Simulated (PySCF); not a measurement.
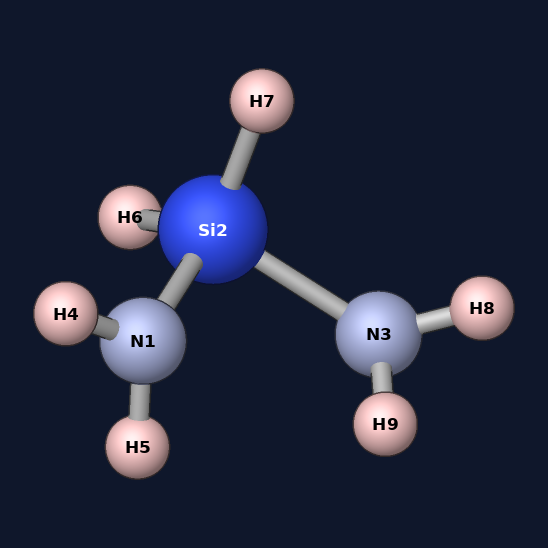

The questions are on isotropic NMR shieldings of the H atoms. Geometry: a frame of a GFN2-xTB molecular-dynamics simulation, not a minimum. Properties computed with GIAO PBE0/pcSseg-1 NMR shielding, non-relativistic, gas phase (PySCF 2.14.0).

Give the isotropic NMR shieldings of the H atoms atom by atom.

| atom | σ (ppm) |
| --- | --- |
| H4 | 32.14 |
| H5 | 31.31 |
| H6 | 25.71 |
| H7 | 26.79 |
| H8 | 31.59 |
| H9 | 32.61 |

Timing: the PBE0/pcSseg-1 NMR shielding run behind this (9 atoms in its input) took 9.3 s of wall time on one thread (processor not recorded).
